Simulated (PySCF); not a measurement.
**Run report: CH₄CuO₃S (charge +1), geometry relaxation**

CH₄CuO₃S, charge +1, computed with PBE0-D3(BJ)/def2-SVP geometry optimisation, gas phase (PySCF 2.14.0).

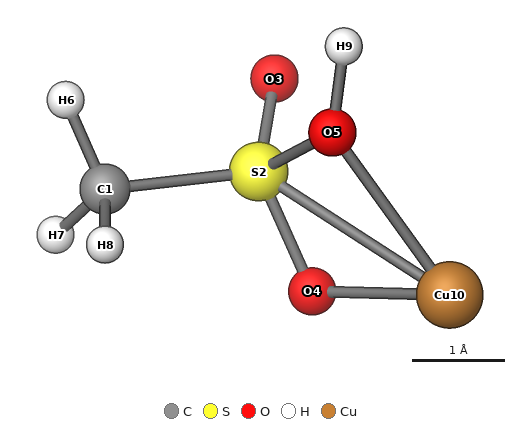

The starting structure (ball-and-stick view, seen at a tilt; atoms are numbered from 1 in the order of the input). Sticks mark near contacts. Bond lengths as drawn: Cu–O 1.91 to 2.24 Å, Cu–S 2.67 Å, C–H 1.08 Å, C–S 1.78 Å, H–O 0.97 Å and O–S 1.41 to 1.65 Å.

Input file
```
{"job": {"xc": "PBE0", "basis": "def2-SVP", "d3": "d3bj", "grid": 1, "kind": "geom"}, "charge": 1, "multiplicity": 1}
C     -1.132649    -0.295213     0.137164
S      0.500328     0.334168    -0.172446
O      1.011211     1.121065     0.879280
O      0.578543     0.830282    -1.540451
O      1.428604    -1.022799    -0.311178
H     -1.184656    -0.669075     1.152711
H     -1.828418     0.527025     0.010506
H     -1.336087    -1.074255    -0.586022
H      1.883341    -1.342985     0.481491
Cu     1.989269    -0.206560    -2.315860
```

The first line tells a small driver script what to run in PySCF; the rest is the geometry in Å.

Hardware: 1 CPU thread, shared host.

Run as:
```bash
OMP_NUM_THREADS=1 python <driver script> task.json out
```

Output
```
step   0  E = -2303.36363926  max force = 0.030050
step   1  E = -2303.36792198  max force = 0.025509
step   2  E = -2303.37060567  max force = 0.004591
step   3  E = -2303.37111576  max force = 0.003283
step   4  E = -2303.37151261  max force = 0.003895
step   5  E = -2303.37230672  max force = 0.010070
step   6  E = -2303.37287748  max force = 0.006796
step   7  E = -2303.37328555  max force = 0.002600
step   8  E = -2303.37367169  max force = 0.002262
step   9  E = -2303.37371956  max force = 0.004661
step  10  E = -2303.37390315  max force = 0.003310
step  11  E = -2303.37401197  max force = 0.000898
step  12  E = -2303.37427688  max force = 0.004423
step  13  E = -2303.37431104  max force = 0.006547
step  14  E = -2303.37453238  max force = 0.004275
step  15  E = -2303.37447526  max force = 0.005544
step  16  E = -2303.37469604  max force = 0.001550
step  17  E = -2303.37477558  max force = 0.000871
step  18  E = -2303.37479325  max force = 0.001715
step  19  E = -2303.37479780  max force = 0.001096
step  20  E = -2303.37479296  max force = 0.000802
step  21  E = -2303.37480079  max force = 0.000322
optimisation converged
```

Trajectory as extended XYZ (Å, eV, eV/Å), 22 frames, from step=0 to step=21
```
10
Properties=species:S:1:pos:R:3:forces:R:3 step=0 energy=-62677.71713
C    -1.1326   -0.2952    0.1372    0.6556   0.1509  -0.2269
S     0.5003    0.3342   -0.1724   -1.1113  -1.0776   0.9728
O     1.0112    1.1211    0.8793    0.4884   1.0730   1.5452
O     0.5785    0.8303   -1.5405   -0.5617   0.4451  -1.0594
O     1.4286   -1.0228   -0.3112   -0.1899  -0.2530  -0.7694
H    -1.1847   -0.6691    1.1527    0.1264  -0.1689   0.5014
H    -1.8284    0.5270    0.0105   -0.2300   0.5146  -0.0911
H    -1.3361   -1.0743   -0.5860   -0.0895  -0.3848  -0.3903
H     1.8833   -1.3430    0.4815   -0.0087   0.1161   0.5012
Cu    1.9893   -0.2066   -2.3159    0.9208  -0.4153  -0.9836
10
Properties=species:S:1:pos:R:3:forces:R:3 step=1 energy=-62677.83367
C    -1.1245   -0.3052    0.1480   -0.0758   0.0349   0.1449
S     0.4819    0.3416   -0.1299    0.4045   0.3387  -1.3117
O     0.9659    1.1509    0.9553   -0.1528  -0.1982  -0.1446
O     0.5667    0.7951   -1.5477    0.0116   0.0112   0.2750
O     1.4336   -0.9817   -0.3397    0.1740  -0.3036   0.7472
H    -1.1565   -0.7052    1.1709   -0.0513  -0.0038  -0.0229
H    -1.8104    0.5500    0.0451    0.0034  -0.0377   0.0373
H    -1.3373   -1.0709   -0.6089    0.0417   0.0371   0.0030
H     1.8228   -1.2422    0.5175    0.1099  -0.2116  -0.1099
Cu    2.0819   -0.2774   -2.5291   -0.4651   0.3329   0.3817
10
Properties=species:S:1:pos:R:3:forces:R:3 step=2 energy=-62677.90670
C    -1.1246   -0.2708    0.1442   -0.0437  -0.0462  -0.0251
S     0.5005    0.3209   -0.1640    0.0715   0.1394   0.1157
O     0.9919    1.1383    0.9121   -0.0421  -0.1060  -0.2267
O     0.5706    0.7761   -1.5763    0.2185  -0.2361   0.1251
O     1.4170   -1.0445   -0.2988   -0.0344   0.0361  -0.0323
H    -1.1568   -0.6754    1.1660    0.0054   0.0127  -0.0533
H    -1.7884    0.6038    0.0559    0.0415  -0.0415   0.0097
H    -1.3680   -1.0279   -0.6134   -0.0143   0.0360   0.0358
H     1.8138   -1.3235    0.5485   -0.0443   0.0562   0.0126
Cu    2.0650   -0.2542   -2.4794   -0.1581   0.1495   0.0386
10
Properties=species:S:1:pos:R:3:forces:R:3 step=3 energy=-62677.92058
C    -1.1245   -0.2646    0.1286    0.0095   0.0002  -0.0052
S     0.5121    0.3065   -0.1605   -0.1058   0.0097   0.1507
O     0.9982    1.1373    0.9023    0.0056   0.0450  -0.0034
O     0.6033    0.7454   -1.5743    0.0071  -0.0034  -0.0261
O     1.4103   -1.0591   -0.2647    0.0190  -0.0970   0.0360
H    -1.1673   -0.6819    1.1432   -0.0045  -0.0041   0.0037
H    -1.7744    0.6191    0.0505    0.0046   0.0050   0.0047
H    -1.3771   -1.0076   -0.6377   -0.0037  -0.0017  -0.0027
H     1.7829   -1.3293    0.5960   -0.0161   0.0234   0.0111
Cu    2.0535   -0.2265   -2.4825    0.0843   0.0228  -0.1688
10
Properties=species:S:1:pos:R:3:forces:R:3 step=4 energy=-62677.93138
C    -1.1272   -0.2541    0.1218    0.0154  -0.0016  -0.0164
S     0.5195    0.2903   -0.1588   -0.0546  -0.0027   0.0195
O     0.9988    1.1431    0.8882    0.0223   0.0720   0.0614
O     0.6303    0.7074   -1.5802   -0.1141   0.0499   0.0267
O     1.4033   -1.0787   -0.2295   -0.0005  -0.1039   0.0613
H    -1.1794   -0.6804    1.1319   -0.0002  -0.0049   0.0184
H    -1.7606    0.6417    0.0532   -0.0066   0.0148  -0.0032
H    -1.3917   -0.9854   -0.6512   -0.0066  -0.0130  -0.0062
H     1.7592   -1.3343    0.6417    0.0002   0.0018   0.0387
Cu    2.0634   -0.2040   -2.5197    0.1448  -0.0125  -0.2003
10
Properties=species:S:1:pos:R:3:forces:R:3 step=5 energy=-62677.95299
C    -1.1285   -0.2273    0.0980   -0.0021   0.0359  -0.0647
S     0.5470    0.2318   -0.1604   -0.0465   0.3418  -0.5122
O     0.9920    1.1885    0.8087    0.0868  -0.0199   0.1685
O     0.7215    0.5522   -1.6121   -0.4871  -0.0241   0.5178
O     1.3701   -1.1409   -0.0716    0.1227  -0.2286   0.1245
H    -1.2110   -0.6663    1.1007    0.0155   0.0125   0.0310
H    -1.7089    0.7036    0.0463   -0.0396   0.0255  -0.0316
H    -1.4296   -0.9329   -0.6844   -0.0105  -0.0315  -0.0112
H     1.6542   -1.3268    0.8413    0.0424  -0.0324   0.0562
Cu    2.1068   -0.1039   -2.6939    0.3184  -0.0793  -0.2783
10
Properties=species:S:1:pos:R:3:forces:R:3 step=6 energy=-62677.96852
C    -1.1362   -0.2265    0.0897    0.0216   0.0118   0.0160
S     0.5423    0.2304   -0.1544    0.1483  -0.0548  -0.3495
O     0.9907    1.1828    0.8176    0.0344   0.0365   0.1494
O     0.7143    0.5369   -1.6025   -0.1805  -0.0084   0.0497
O     1.3797   -1.1456   -0.0538   -0.0963   0.0289   0.1106
H    -1.2307   -0.6500    1.0980   -0.0007   0.0126   0.0301
H    -1.7150    0.7040    0.0153   -0.0331   0.0233  -0.0247
H    -1.4284   -0.9439   -0.6855    0.0074  -0.0260  -0.0117
H     1.6774   -1.2987    0.8606    0.0479  -0.0562   0.0589
Cu    2.1223   -0.1022   -2.7217    0.0511   0.0323  -0.0290
10
Properties=species:S:1:pos:R:3:forces:R:3 step=7 energy=-62677.97962
C    -1.1396   -0.1783    0.0747    0.0081  -0.0139  -0.0325
S     0.5620    0.1929   -0.1591    0.0540   0.1091  -0.1337
O     1.0304    1.1637    0.7885    0.0385  -0.0486   0.0649
O     0.7592    0.4520   -1.6120   -0.0958  -0.0794  -0.0302
O     1.3278   -1.2098    0.0172   -0.0490   0.0387   0.0979
H    -1.2669   -0.5465    1.1015    0.0010   0.0158   0.0043
H    -1.6834    0.7677   -0.0585    0.0089   0.0002  -0.0224
H    -1.4444   -0.9239   -0.6694   -0.0069  -0.0138   0.0109
H     1.6019   -1.3266    0.9451    0.0447  -0.0578   0.0046
Cu    2.1709   -0.0871   -2.7798   -0.0035   0.0497   0.0363
10
Properties=species:S:1:pos:R:3:forces:R:3 step=8 energy=-62677.99013
C    -1.1406   -0.1273    0.0411   -0.0188   0.0389  -0.0037
S     0.5824    0.1555   -0.1525    0.0337   0.0504   0.1163
O     1.0827    1.1265    0.7821   -0.0349  -0.0550  -0.0776
O     0.8066    0.3653   -1.6091   -0.0034  -0.1049   0.0051
O     1.2611   -1.2764    0.1025   -0.0205   0.0150  -0.0288
H    -1.3222   -0.3898    1.0924   -0.0006   0.0151  -0.0193
H    -1.6396    0.8209   -0.2082    0.0090  -0.0284   0.0062
H    -1.4470   -0.9302   -0.6411    0.0137   0.0096   0.0105
H     1.5140   -1.3757    1.0394    0.0145   0.0179  -0.0532
Cu    2.2238   -0.0483   -2.8130    0.0074   0.0413   0.0444
10
Properties=species:S:1:pos:R:3:forces:R:3 step=9 energy=-62677.99143
C    -1.1441   -0.0733    0.0265   -0.0341   0.0696  -0.0969
S     0.5923    0.1133   -0.1545   -0.0082  -0.0033   0.0220
O     1.1380    1.0763    0.7625    0.0185  -0.0961   0.0439
O     0.8524    0.2924   -1.6077   -0.0554  -0.1246  -0.1020
O     1.1642   -1.3609    0.1326    0.0331   0.2397   0.0644
H    -1.3548   -0.2446    1.0906    0.0148  -0.0061  -0.0096
H    -1.5983    0.8703   -0.3084   -0.0015  -0.0123   0.0168
H    -1.4700   -0.9147   -0.5979   -0.0061   0.0107   0.0048
H     1.4250   -1.4212    1.0697    0.0581  -0.1111  -0.0038
Cu    2.3174   -0.0086   -2.7896   -0.0192   0.0335   0.0604
10
Properties=species:S:1:pos:R:3:forces:R:3 step=10 energy=-62677.99643
C    -1.1486   -0.0595    0.0182   -0.0023  -0.0391  -0.0157
S     0.5914    0.1087   -0.1478   -0.0727   0.0734   0.0781
O     1.1378    1.0633    0.7767    0.0380  -0.0159   0.0077
O     0.8430    0.2812   -1.6025    0.0556  -0.0439  -0.1702
O     1.1719   -1.3578    0.1272    0.0189  -0.0262   0.0339
H    -1.3727   -0.2089    1.0825   -0.0010  -0.0157  -0.0002
H    -1.5933    0.8793   -0.3398    0.0189   0.0138   0.0063
H    -1.4716   -0.9103   -0.5946   -0.0232   0.0070   0.0006
H     1.4285   -1.4621    1.0616    0.0066   0.0095  -0.0075
Cu    2.3368   -0.0083   -2.7553   -0.0387   0.0370   0.0670
10
Properties=species:S:1:pos:R:3:forces:R:3 step=11 energy=-62677.99939
C    -1.1553   -0.0730    0.0059    0.0085  -0.0048   0.0293
S     0.5849    0.1053   -0.1472    0.0393  -0.0462  -0.0141
O     1.1270    1.0653    0.7743   -0.0145   0.0299  -0.0062
O     0.8404    0.2676   -1.6049   -0.0218  -0.0211  -0.0142
O     1.1809   -1.3535    0.1444   -0.0440   0.0115  -0.0017
H    -1.3861   -0.2332    1.0674   -0.0006  -0.0074  -0.0015
H    -1.5948    0.8709   -0.3451   -0.0026   0.0083   0.0063
H    -1.4768   -0.9168   -0.6169    0.0039   0.0016  -0.0084
H     1.4482   -1.4361    1.0779    0.0051   0.0030  -0.0024
Cu    2.3544    0.0289   -2.7284    0.0267   0.0251   0.0129
10
Properties=species:S:1:pos:R:3:forces:R:3 step=12 energy=-62678.00660
C    -1.1670   -0.0691   -0.0214    0.0095   0.0979  -0.0498
S     0.5766    0.0794   -0.1579    0.2275  -0.2053  -0.1251
O     1.1311    1.0547    0.7410   -0.0654   0.0545   0.0117
O     0.8715    0.1867   -1.6161   -0.1895   0.0556   0.0995
O     1.1348   -1.3811    0.1822   -0.0126  -0.0275   0.0670
H    -1.4135   -0.2131    1.0387    0.0184   0.0021   0.0094
H    -1.5777    0.8816   -0.3880   -0.0604   0.0036   0.0140
H    -1.5015   -0.9116   -0.6390    0.0273  -0.0053  -0.0150
H     1.3987   -1.4440    1.1180   -0.0105   0.0046   0.0032
Cu    2.4700    0.1461   -2.6345    0.0557   0.0199  -0.0149
10
Properties=species:S:1:pos:R:3:forces:R:3 step=13 energy=-62678.00753
C    -1.1755   -0.0550   -0.0901    0.0118   0.0716  -0.0729
S     0.5757    0.0246   -0.1596    0.2028  -0.1738  -0.3366
O     1.1256    1.0235    0.7180   -0.0226  -0.0009   0.0726
O     0.9473    0.0673   -1.6051   -0.2852   0.0594   0.1330
O     1.0565   -1.4402    0.2665   -0.0246   0.2019   0.1731
H    -1.4621   -0.1754    0.9630    0.0070  -0.0003   0.0033
H    -1.5401    0.9038   -0.4830   -0.0499   0.0069   0.0042
H    -1.5179   -0.8953   -0.7067    0.0206  -0.0112  -0.0091
H     1.3139   -1.4146    1.2050    0.0424  -0.1794   0.0747
Cu    2.6014    0.2992   -2.4930    0.0977   0.0259  -0.0423
10
Properties=species:S:1:pos:R:3:forces:R:3 step=14 energy=-62678.01355
C    -1.1722   -0.0683   -0.1007   -0.0018  -0.0085   0.0134
S     0.5790    0.0331   -0.1509    0.0520   0.1404  -0.2198
O     1.1015    1.0469    0.7262    0.0050  -0.0271   0.0619
O     0.9411    0.0894   -1.5977   -0.1307  -0.0468   0.1199
O     1.0856   -1.4143    0.2830   -0.0019  -0.0602   0.0125
H    -1.4664   -0.2154    0.9470   -0.0129  -0.0003   0.0002
H    -1.5508    0.8928   -0.4750   -0.0032   0.0000  -0.0041
H    -1.4960   -0.9008   -0.7375    0.0089  -0.0081   0.0007
H     1.3163   -1.4291    1.2288    0.0074  -0.0138   0.0425
Cu    2.5877    0.3035   -2.5082    0.0773   0.0247  -0.0270
10
Properties=species:S:1:pos:R:3:forces:R:3 step=15 energy=-62678.01200
C    -1.1762   -0.0678   -0.1257   -0.0231   0.0399   0.0161
S     0.5758    0.0378   -0.1600   -0.1657  -0.2851   0.2697
O     1.0961    1.0321    0.7421    0.0159   0.0292  -0.1308
O     0.9452    0.0732   -1.5994    0.2245   0.2192  -0.2267
O     1.0669   -1.4200    0.2685    0.0331  -0.0432   0.0905
H    -1.4823   -0.2126    0.9190   -0.0033   0.0023  -0.0053
H    -1.5617    0.8871   -0.5100    0.0079  -0.0086   0.0024
H    -1.4842   -0.9072   -0.7622    0.0096   0.0098   0.0088
H     1.2774   -1.4619    1.2194   -0.0334   0.0367  -0.0314
Cu    2.6703    0.3722   -2.3746   -0.0655  -0.0003   0.0067
10
Properties=species:S:1:pos:R:3:forces:R:3 step=16 energy=-62678.01800
C    -1.1750   -0.0675   -0.1364   -0.0027   0.0118  -0.0126
S     0.5780    0.0259   -0.1528   -0.0154  -0.0501   0.0797
O     1.0947    1.0296    0.7405   -0.0095  -0.0043  -0.0132
O     0.9717    0.0722   -1.5884    0.0247   0.0245  -0.0495
O     1.0556   -1.4298    0.2951    0.0100  -0.0168   0.0091
H    -1.4924   -0.2071    0.9056    0.0005   0.0013  -0.0003
H    -1.5483    0.8891   -0.5273    0.0041  -0.0008  -0.0035
H    -1.4828   -0.9068   -0.7727   -0.0011   0.0027   0.0010
H     1.2574   -1.4550    1.2481   -0.0111   0.0190  -0.0104
Cu    2.6685    0.3848   -2.3960    0.0005   0.0127  -0.0002
10
Properties=species:S:1:pos:R:3:forces:R:3 step=17 energy=-62678.02017
C    -1.1748   -0.0658   -0.1782    0.0042  -0.0095  -0.0050
S     0.5788    0.0067   -0.1416   -0.0045   0.0448  -0.0263
O     1.0796    1.0135    0.7577   -0.0068  -0.0215   0.0244
O     1.0165    0.0493   -1.5656   -0.0039  -0.0249   0.0089
O     1.0269   -1.4493    0.3304    0.0022   0.0064   0.0002
H    -1.5246   -0.1960    0.8546   -0.0045   0.0023  -0.0009
H    -1.5248    0.8927   -0.5856    0.0088   0.0003  -0.0037
H    -1.4738   -0.9054   -0.8183   -0.0022   0.0017  -0.0029
H     1.2092   -1.4584    1.2875    0.0032  -0.0100   0.0034
Cu    2.7154    0.4500   -2.3273    0.0036   0.0104   0.0019
10
Properties=species:S:1:pos:R:3:forces:R:3 step=18 energy=-62678.02065
C    -1.1722   -0.0614   -0.2481    0.0063  -0.0228   0.0019
S     0.5781   -0.0179   -0.1217    0.0280   0.0882  -0.0837
O     1.0502    0.9830    0.8000   -0.0105  -0.0319   0.0441
O     1.0879    0.0266   -1.5221   -0.0388  -0.0652   0.0370
O     0.9797   -1.4799    0.3720   -0.0119   0.0415  -0.0116
H    -1.5775   -0.1791    0.7656   -0.0050   0.0029   0.0000
H    -1.4831    0.9002   -0.6792    0.0121   0.0009   0.0010
H    -1.4520   -0.8998   -0.8983   -0.0014   0.0032  -0.0037
H     1.1258   -1.4824    1.3353    0.0128  -0.0246   0.0103
Cu    2.7927    0.5499   -2.1920    0.0083   0.0076   0.0045
10
Properties=species:S:1:pos:R:3:forces:R:3 step=19 energy=-62678.02077
C    -1.1699   -0.0559   -0.2832    0.0048  -0.0055  -0.0113
S     0.5767   -0.0287   -0.1152    0.0246   0.0308  -0.0564
O     1.0340    0.9641    0.8228    0.0055  -0.0085   0.0207
O     1.1233    0.0123   -1.5016   -0.0241  -0.0118   0.0161
O     0.9531   -1.4950    0.3823   -0.0078   0.0128   0.0101
H    -1.6016   -0.1712    0.7198   -0.0009   0.0010   0.0019
H    -1.4591    0.9102   -0.7195    0.0011  -0.0006   0.0028
H    -1.4420   -0.8893   -0.9430   -0.0027   0.0004  -0.0024
H     1.0770   -1.5048    1.3486    0.0083  -0.0180   0.0092
Cu    2.8384    0.5974   -2.0997   -0.0088  -0.0005   0.0093
10
Properties=species:S:1:pos:R:3:forces:R:3 step=20 energy=-62678.02064
C    -1.1686   -0.0514   -0.2987   -0.0076  -0.0040   0.0272
S     0.5757   -0.0311   -0.1103   -0.0374  -0.0132  -0.0092
O     1.0276    0.9500    0.8427    0.0140   0.0064  -0.0187
O     1.1296    0.0187   -1.4929    0.0412   0.0095  -0.0052
O     0.9444   -1.5024    0.3790   -0.0113   0.0123   0.0045
H    -1.6125   -0.1717    0.6985   -0.0059  -0.0014  -0.0021
H    -1.4492    0.9189   -0.7313    0.0016  -0.0004   0.0029
H    -1.4358   -0.8789   -0.9678   -0.0001   0.0002   0.0009
H     1.0619   -1.5208    1.3461    0.0043  -0.0113   0.0000
Cu    2.8569    0.6061   -2.0523    0.0012   0.0018  -0.0003
10
Properties=species:S:1:pos:R:3:forces:R:3 step=21 energy=-62678.02085
C    -1.1691   -0.0509   -0.2964   -0.0020   0.0050   0.0067
S     0.5758   -0.0303   -0.1122   -0.0144  -0.0166   0.0081
O     1.0303    0.9513    0.8392    0.0038   0.0026  -0.0111
O     1.1315    0.0187   -1.4941    0.0110   0.0032  -0.0090
O     0.9423   -1.5022    0.3769   -0.0033   0.0049   0.0081
H    -1.6109   -0.1712    0.7017    0.0001  -0.0013  -0.0002
H    -1.4511    0.9191   -0.7285   -0.0009   0.0011   0.0017
H    -1.4377   -0.8788   -0.9647    0.0007   0.0010   0.0007
H     1.0598   -1.5234    1.3440    0.0023  -0.0030  -0.0051
Cu    2.8592    0.6052   -2.0528    0.0027   0.0031   0.0002
```

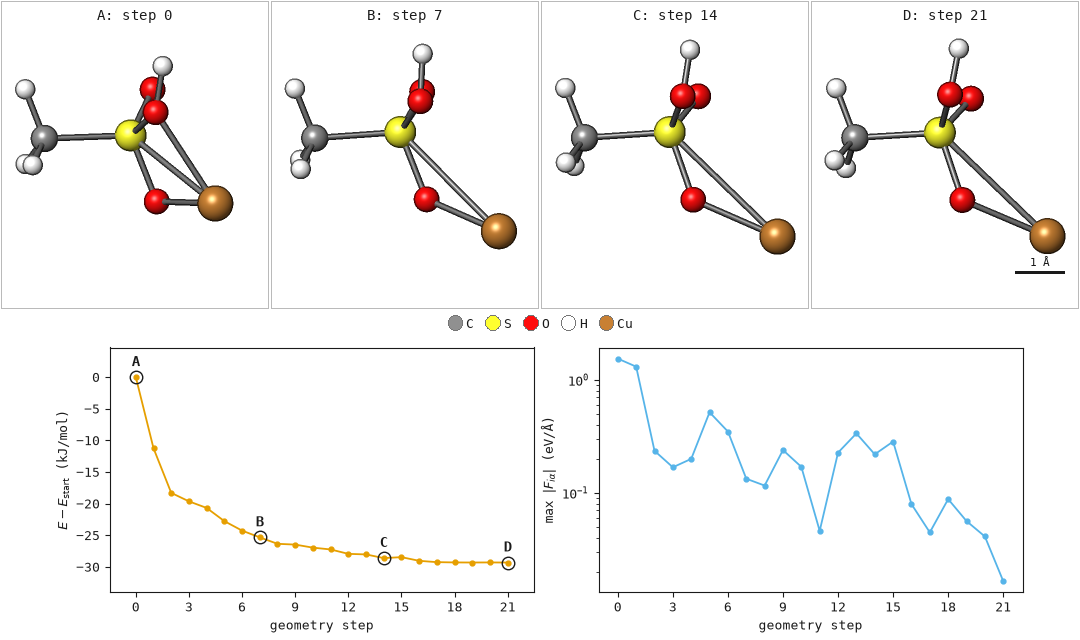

Frames of the relaxation (ball-and-stick view, seen at a tilt) above the curves, on which the letters mark them (steps are counted from 0).

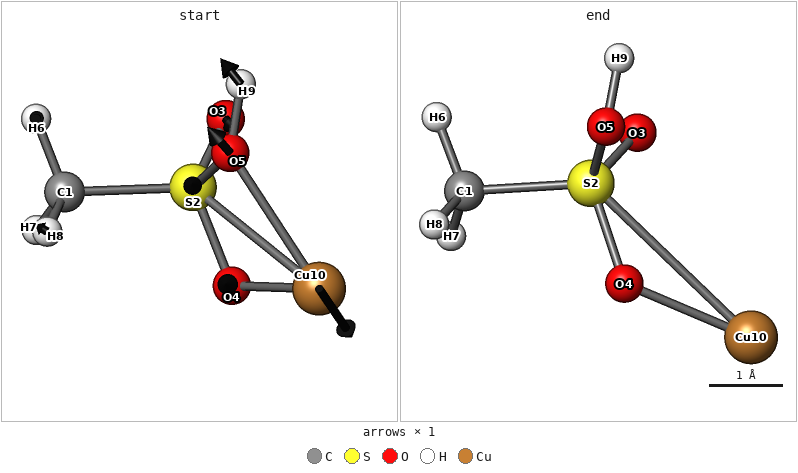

Before (left) and after (right) the relaxation, at one scale (ball-and-stick view, seen at a tilt). The black arrows give the displacements, at true length. The energy falls by 29.3 kJ/mol in 21 geometry steps. Largest force component: 1.5 eV/Å at the start, 0.017 eV/Å at the end. The atom that moves furthest after the best rigid fit is Cu10 (1.31 Å). Largest moves by element: Cu 1.31 Å, O 0.68 Å, H 0.47 Å, S 0.33 Å, C 0.02 Å. Among the contacts that change: O5–Cu10 2.236 → 3.744 Å, S2–Cu10 2.665 → 3.063 Å, S2–O5 1.650 → 1.594 Å, S2–O4 1.457 → 1.490 Å. Bonds break: O5–Cu10 (2.24 → 3.74 Å). Among the angles that change: O5–S2–Cu10 56.7° → 102.4°, O3–S2–Cu10 120.7° → 92.4°, S2–O4–Cu10 103.6° → 128.3°. (Atoms are counted from 1 in the order of the input.)

Results in brief

| quantity | value |
| --- | --- |
| outcome | converged |
| total energy | −2303.374801 hartree |
| point group | C1 |
| wall time | 80 s |
| peak memory | 0.62 GiB |

Hardware used: one thread of AMD EPYC 9R45. The machine was shared with other jobs.
